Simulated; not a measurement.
## Run report: Si$_{3}$H$_{9}$OF, geometry relaxation (part 1 of 2)

Si$_{3}$H$_{9}$OF, computed with RHF/def2-SVP.

The input holds or restrains some coordinates. It belongs to a series of runs on one base structure; here: pulled along the bonds that form and break, towards end A. Figures and captions count atoms from 1; the log counts them from 0 in places.

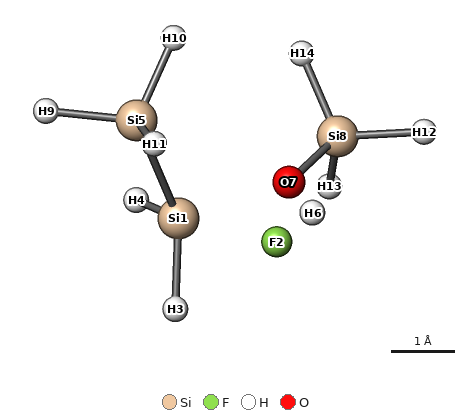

**Figure 1.** The input geometry (ball-and-stick view, seen at a tilt; atoms are numbered from 1 in the order of the input). Bond lengths as drawn: H–Si 1.46 to 1.48 Å, O–Si 1.61 Å and Si–Si 2.30 Å.

Summary

| quantity | value |
| --- | --- |
| outcome | converged under the restraints of the input |
| total energy | −28463.1666 eV |
| mean-field energy | −28463.1666 eV |
| largest force (length of the vector) at the end, held atoms and coordinates included | 0.733 eV/Å |
| hardware | 2 threads of Arm Neoverse V1, 24 GiB of memory available, shared host |
| wall time | 30 s (CPU time 57 s) |
| peak memory | 0.3 GiB |

Input
```yaml
crystal:
  periodic: [false, false, false]
  atoms:
    - { symbol: Si, position_ang: [-1.0056, -0.3578, 0.6872] }
    - { symbol: F, position_ang: [0.2299, -1.9209, 0.4665] }
    - { symbol: H, position_ang: [-1.984, -1.4386, 0.6456] }
    - { symbol: H, position_ang: [-1.8213, 0.7883, 0.2158] }
    - { symbol: Si, position_ang: [0.3736, 0.3933, 2.3743] }
    - { symbol: H, position_ang: [0.4194, -1.3759, -0.5864] }
    - { symbol: O, position_ang: [-0.0081, -0.3053, -1.1216] }
    - { symbol: Si, position_ang: [0.3598, 0.4655, -2.4845] }
    - { symbol: H, position_ang: [-0.4258, 1.2196, 3.2881] }
    - { symbol: H, position_ang: [1.4935, 1.2189, 1.9027] }
    - { symbol: H, position_ang: [0.9534, -0.6813, 3.1852] }
    - { symbol: H, position_ang: [1.435, -0.3283, -3.0805] }
    - { symbol: H, position_ang: [-0.8272, 0.5037, -3.3393] }
    - { symbol: H, position_ang: [0.8077, 1.8189, -2.1531] }
basis:
  gaussian: { orbitals: def2-SVP }
hamiltonian:
  xc: hf
relax:
  f_tol: 0.15
  max_steps: 25
  restrain:
    - { distance: [0, 6], at: 3.07, k: 30.0 }
    - { distance: [5, 1], at: 2.18, k: 30.0 }
    - { distance: [0, 1], at: 1.68, k: 30.0 }
    - { distance: [5, 6], at: 0.97, k: 30.0 }
```

Launched with:
```bash
dft run input.yaml --threads 2 --pin off --max-ram 3072MiB --backend cpu --events-out ev --progress --plain --runs-dir out
```

What the program printed
```
The last accepted step is kept in [file] (removed where the run ends without a failure and the disk answers)
Engine: dft, aarch64-unknown-linux-gnu
Functional definition: HF
  exchange = exact_x
  correlation = 0
1293 factors; integrals over basis functions are off by at most 4.7e-4 eV
mean field evaluation 1: about -28457.5357 eV, gradient 3.7e1 eV
mean field evaluation 2: about -28457.5369 eV, gradient 3.7e1 eV
mean field evaluation 4: about -28460.7855 eV, gradient 3.5e0 eV
mean field evaluation 8: about -28460.8354 eV, gradient 5.6e-2 eV
mean field -28460.83544927 eV, -1045.9164113135 hartree, gradient 3.1e-5 eV, S^2 0.000000; 0 other end points of the search recorded, 0 dependent functions left out
the calculation of the forces begins
reference -28460.83544927 eV, -1045.9164113135 hartree; 34, 34 occupied and 93, 93 virtual orbitals, 1293 factors
relax step   1: F+E_penalty+E_count = -28460.83544927 eV  Δ(F+E_penalty+E_count) = +0.000e0 eV  max|allowed force component| = 4.214e0 eV/Å  E_restraint = 32.43832645 eV  max|allowed force component, restraints' pulls added| = 2.894e1 eV/Å  Δτ_max = 0.0000 Å  (25 SCF iters, accepted)
  distance Si 0 - O 6 = 2.0663 Å
  distance H 5 - F 1 = 1.2006 Å
  distance Si 0 - F 1 = 2.0046 Å
  distance H 5 - O 6 = 1.2710 Å
these checks for a lower state are left out or cut short: starts, cluster_reference, orbital_swaps, neighbouring_geometries, increment
1293 factors; integrals over basis functions are off by at most 4.4e-4 eV
mean field evaluation 16: about -28460.3953 eV, gradient 4.3e-3 eV
mean field -28460.39530563 eV, -1045.9002363330 hartree, gradient 4.4e-5 eV, S^2 0.000000; 0 other end points of the search recorded, 0 dependent functions left out
[... from here on the field's lines of each further geometry are left out, up to the last ...]
relax step   2: F+E_penalty+E_count = -28460.39530563 eV  Δ(F+E_penalty+E_count) = +4.401e-1 eV  max|allowed force component| = 5.777e0 eV/Å  E_restraint = 14.04714224 eV  max|allowed force component, restraints' pulls added| = 2.113e1 eV/Å  Δτ_max = 0.1945 Å  (39 SCF iters, accepted)
relax step   3: F+E_penalty+E_count = -28460.35008029 eV  Δ(F+E_penalty+E_count) = +4.523e-2 eV  max|allowed force component| = 3.801e0 eV/Å  E_restraint = 4.50204914 eV  max|allowed force component, restraints' pulls added| = 8.670e0 eV/Å  Δτ_max = 0.1948 Å  (32 SCF iters, accepted)
relax step   4: F+E_penalty+E_count = -28460.64412134 eV  Δ(F+E_penalty+E_count) = -2.940e-1 eV  max|allowed force component| = 2.704e0 eV/Å  E_restraint = 0.33447438 eV  max|allowed force component, restraints' pulls added| = 1.796e0 eV/Å  Δτ_max = 0.1957 Å  (31 SCF iters, accepted)
relax step   5: F+E_penalty+E_count = -28461.52854181 eV  Δ(F+E_penalty+E_count) = -8.844e-1 eV  max|allowed force component| = 1.906e0 eV/Å  E_restraint = 0.07285401 eV  max|allowed force component, restraints' pulls added| = 1.079e0 eV/Å  Δτ_max = 0.1949 Å  (32 SCF iters, accepted)
relax step   6: F+E_penalty+E_count = -28462.14781247 eV  Δ(F+E_penalty+E_count) = -6.193e-1 eV  max|allowed force component| = 1.276e0 eV/Å  E_restraint = 0.03136919 eV  max|allowed force component, restraints' pulls added| = 9.303e-1 eV/Å  Δτ_max = 0.1950 Å  (32 SCF iters, accepted)
relax step   7: F+E_penalty+E_count = -28462.54351372 eV  Δ(F+E_penalty+E_count) = -3.957e-1 eV  max|allowed force component| = 9.431e-1 eV/Å  E_restraint = 0.00978720 eV  max|allowed force component, restraints' pulls added| = 6.573e-1 eV/Å  Δτ_max = 0.1986 Å  (31 SCF iters, accepted)
relax step   8: F+E_penalty+E_count = -28462.78207000 eV  Δ(F+E_penalty+E_count) = -2.386e-1 eV  max|allowed force component| = 7.381e-1 eV/Å  E_restraint = 0.00858824 eV  max|allowed force component, restraints' pulls added| = 4.445e-1 eV/Å  Δτ_max = 0.2000 Å  (27 SCF iters, accepted)
relax step   9: F+E_penalty+E_count = -28462.94673790 eV  Δ(F+E_penalty+E_count) = -1.647e-1 eV  max|allowed force component| = 7.756e-1 eV/Å  E_restraint = 0.01061575 eV  max|allowed force component, restraints' pulls added| = 4.006e-1 eV/Å  Δτ_max = 0.1945 Å  (27 SCF iters, accepted)
relax step  10: F+E_penalty+E_count = -28463.08494599 eV  Δ(F+E_penalty+E_count) = -1.382e-1 eV  max|allowed force component| = 8.708e-1 eV/Å  E_restraint = 0.01239206 eV  max|allowed force component, restraints' pulls added| = 6.319e-1 eV/Å  Δτ_max = 0.1998 Å  (27 SCF iters, accepted)
relax step  11: F+E_penalty+E_count = -28463.15641831 eV  Δ(F+E_penalty+E_count) = -7.147e-2 eV  max|allowed force component| = 5.552e-1 eV/Å  E_restraint = 0.01359137 eV  max|allowed force component, restraints' pulls added| = 1.696e-1 eV/Å  Δτ_max = 0.1999 Å  (26 SCF iters, accepted)
relax step  12: F+E_penalty+E_count = -28463.14540813 eV  Δ(F+E_penalty+E_count) = +1.101e-2 eV  max|allowed force component| = 8.359e-1 eV/Å  E_restraint = 0.01029064 eV  max|allowed force component, restraints' pulls added| = 6.440e-1 eV/Å  Δτ_max = 0.1844 Å  (27 SCF iters, rejected (line search))
the calculation of the forces begins
reference -28463.16664993 eV, -1046.0020813577 hartree; 34, 34 occupied and 93, 93 virtual orbitals, 1293 factors
relax step  13: F+E_penalty+E_count = -28463.16664993 eV  Δ(F+E_penalty+E_count) = -1.023e-2 eV  max|allowed force component| = 6.210e-1 eV/Å  E_restraint = 0.01248921 eV  max|allowed force component, restraints' pulls added| = 9.644e-2 eV/Å  Δτ_max = 0.0922 Å  (22 SCF iters, accepted)
  distance Si 0 - O 6 = 3.0743 Å
  distance H 5 - F 1 = 2.1774 Å
  distance Si 0 - F 1 = 1.6556 Å
  distance H 5 - O 6 = 0.9554 Å
1293 factors; integrals over basis functions are off by at most 6.0e-4 eV
mean field evaluation 96: about -28463.1668 eV, gradient 1.5e-1 eV
```

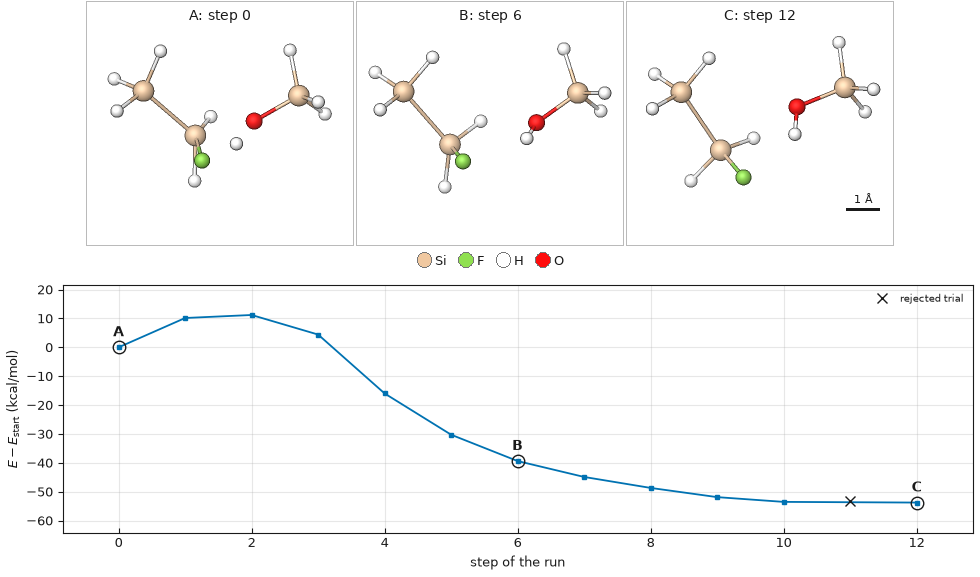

**Figure 2.** Frames of the restrained relaxation (ball-and-stick view, seen at a tilt) above the curves, on which the letters mark them (the first geometry is step 0 here and step 1 in the log).

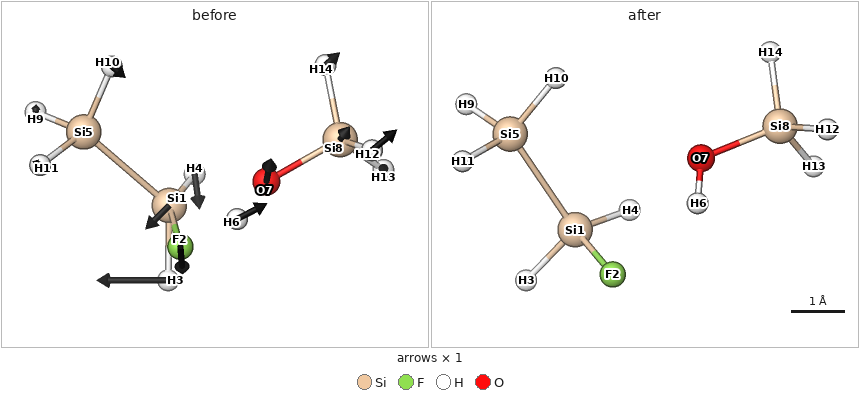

**Figure 3.** Before (left) and after (right) the restrained relaxation, at one scale (ball-and-stick view, seen at a tilt). The black arrows give the displacements, at true length. Over 12 geometry steps the energy falls by 53.8 kcal/mol. Largest force component: 4.2 eV/Å at the start, 0.62 eV/Å at the end. The line search rejected the trial step at point 11 (counted from 0) and went back. The atom that moves furthest after the best rigid fit is H3 (1.41 Å). By element the largest moves are H 1.41 Å, F 0.85 Å, O 0.68 Å, Si 0.65 Å. Among the contacts that change: Si1–F2 2.005 → 1.656 Å, H6–O7 1.271 → 0.955 Å, Si1–Si5 2.305 → 2.364 Å, O7–Si8 1.608 → 1.656 Å. New bonds form: H6–O7 (1.27 → 0.96 Å). Among the angles that change: F2–Si1–H4 155.0° → 108.9°, F2–Si1–H3 80.4° → 105.0°, H3–Si1–Si5 131.6° → 109.5°. (Atoms are counted from 1 in the order of the input.)

```
mean field -28463.16664993 eV, -1046.0020813577 hartree, gradient 2.1e-5 eV, S^2 0.000000; 1 other end points of the search recorded, 0 dependent functions left out
the calculation of the forces begins
reference -28463.16664993 eV, -1046.0020813577 hartree; 34, 34 occupied and 93, 93 virtual orbitals, 1293 factors
Total energy: -28463.16664993 eV, -1046.0020813577 hartree
Atom 0 at    -1.290084    -0.740673     1.130978 Å, force     0.238535    -0.587966    -0.176420 eV/Å
Atom 1 at    -0.602208    -2.057688     0.400602 Å, force    -0.294029     0.620996     0.254205 eV/Å
Atom 2 at    -2.340324    -1.296871     2.014663 Å, force     0.011072    -0.000330     0.000732 eV/Å
Atom 3 at    -1.941481     0.088415     0.102048 Å, force    -0.002799    -0.017734     0.002000 eV/Å
Atom 4 at     0.330343     0.378793     2.437785 Å, force    -0.024085    -0.005940    -0.046008 eV/Å
Atom 5 at     0.602591    -1.114569    -1.148589 Å, force    -0.013477     0.492079     0.053865 eV/Å
Atom 6 at     0.644516    -0.160878    -1.186915 Å, force     0.067367    -0.509782    -0.102155 eV/Å
Atom 7 at     0.655332     0.589951    -2.662613 Å, force     0.018578     0.019821    -0.034538 eV/Å
Atom 8 at    -0.378700     1.378825     3.277763 Å, force     0.001284    -0.005667    -0.001007 eV/Å
Atom 9 at     1.351110     1.063951     1.617765 Å, force     0.001634    -0.000463     0.003731 eV/Å
Atom 10 at     0.984236    -0.609201     3.331215 Å, force     0.003603     0.004920    -0.002648 eV/Å
Atom 11 at     1.683615    -0.007109    -3.548376 Å, force    -0.009506     0.006971     0.017871 eV/Å
Atom 12 at    -0.658741     0.473337    -3.337056 Å, force     0.003218    -0.011883     0.008138 eV/Å
Atom 13 at     0.960095     2.013816    -2.429270 Å, force    -0.001395    -0.005021     0.022234 eV/Å
Dipole moment:    -0.064145     0.103044    -0.070866 e Å
```

Trajectory as extended XYZ (Å, eV, eV/Å), 13 frames, from step=1 to step=13
```
14
Properties=species:S:1:pos:R:3:forces:R:3 step=1 energy=-28460.83545
Si   -1.0056   -0.3578    0.6872    0.3350  -0.0778  -2.7823
F     0.2299   -1.9209    0.4665    0.7842   0.7041  -1.6336
H    -1.9840   -1.4386    0.6456   -0.3410  -0.0397   0.4704
H    -1.8213    0.7883    0.2158   -0.0033   0.3273   0.2095
Si    0.3736    0.3933    2.3743    0.2347   0.0676   0.8815
H     0.4194   -1.3759   -0.5864   -0.9497   0.9468   0.6282
O    -0.0081   -0.3053   -1.1216   -0.3870  -2.9600   4.2136
Si    0.3598    0.4655   -2.4845    0.1596   0.4634  -0.8109
H    -0.4258    1.2196    3.2881   -0.2586   0.2701   0.1425
H     1.4935    1.2189    1.9027    0.0952   0.1328  -0.4120
H     0.9534   -0.6813    3.1852    0.0491  -0.3598   0.0429
H     1.4350   -0.3283   -3.0805    0.2837   0.0323  -0.4327
H    -0.8272    0.5037   -3.3393   -0.1399   0.1300  -0.3725
H     0.8077    1.8189   -2.1531    0.1381   0.3627  -0.1446
```
